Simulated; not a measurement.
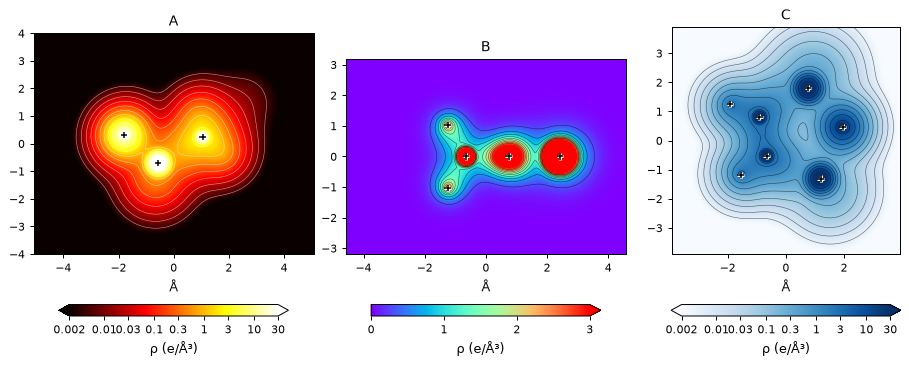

The electron density of 3 systems, each on a plane through atoms (crosses mark nuclei in the plane).

These are results of isolated molecule in a Gaussian basis; Kohn-Sham density functional theory, functional PBE0, not measurements.

System 1: CH6F2Si2 (SMILES F[SiH](F)C[SiH3]), the plane of atoms C1, Si4 and F3. Geometry: B3LYP/6-31G*.

```xyz
11

C    -0.8569    0.5173   -0.0229
F    -1.6898    0.6849   -2.7265
F     0.4338   -0.7051   -2.2402
Si   -0.3661    0.6225   -1.8112
Si   -2.4936   -0.3922    0.2979
H     0.4727    1.7934   -2.1510
H    -0.0518    0.0196    0.5337
H    -0.9416    1.5341    0.3840
H    -3.6382    0.4378   -0.1563
H    -2.5183   -1.6896   -0.4262
H    -2.6485   -0.6592    1.7541
```

System 2: C2H4Al2F (doublet), the plane of atoms Al3, F5 and Al4. Geometry: r2SCAN-D4/def2-SVP.

```xyz
9

C    -0.4352   -0.2025   -0.3593
C    -1.0403    0.0864    0.8219
Al    1.0707    1.0025   -0.6509
Al   -0.4244    1.5569    2.0483
F     0.9915    2.0002    0.8244
H    -0.7656   -1.0047   -1.0356
H    -1.9123   -0.5477    1.0784
H    -1.3386    2.8637    2.0637
H     0.3426    1.0770    3.3617
```

System 3: BGeH2N (SMILES B[N+]#[Ge-]), the molecular plane. Geometry: r2SCAN-D4/def2-TZVP.

```yaml
atoms:
  - { symbol: B, position_ang: [0.8580, 0.4785, -0.1456] }
  - { symbol: Ge, position_ang: [-1.3078, -0.7891, -1.9089] }
  - { symbol: N, position_ang: [-0.1244, -0.0961, -0.9459] }
  - { symbol: H, position_ang: [1.9961, 0.5335, -0.5305] }
  - { symbol: H, position_ang: [0.5742, 0.9231, 0.9352] }
```

Q: Match each panel to its system.

A: Panel A is system 1, CH6F2Si2: the plane holds C, F and Si. Si–F (1.61 Å): ρ is about 1.2 e/Å³ halfway. Panel B is system 3, BGeH2N: the plane holds B, Ge, N and H. B–N (1.39 Å): the density is about 2 e/Å³ at the midpoint. Panel C is system 2, C2H4Al2F: the plane holds C, Al, F and H. C–C (1.36 Å): ρ at the midpoint is about 2.2 e/Å³.

Run times: 3 timed runs behind this (inputs of 5 to 11 atoms) needed 2.7 to 17 s of wall time each, on 2 threads of Arm Neoverse V1 or Arm Neoverse V2. Launch command: `dft run input.yaml --threads 2 --pin off --max-ram 4350MiB --events-out events.jsonl --progress --plain --runs-dir runs`. The hosts were shared, and the program was a development build.
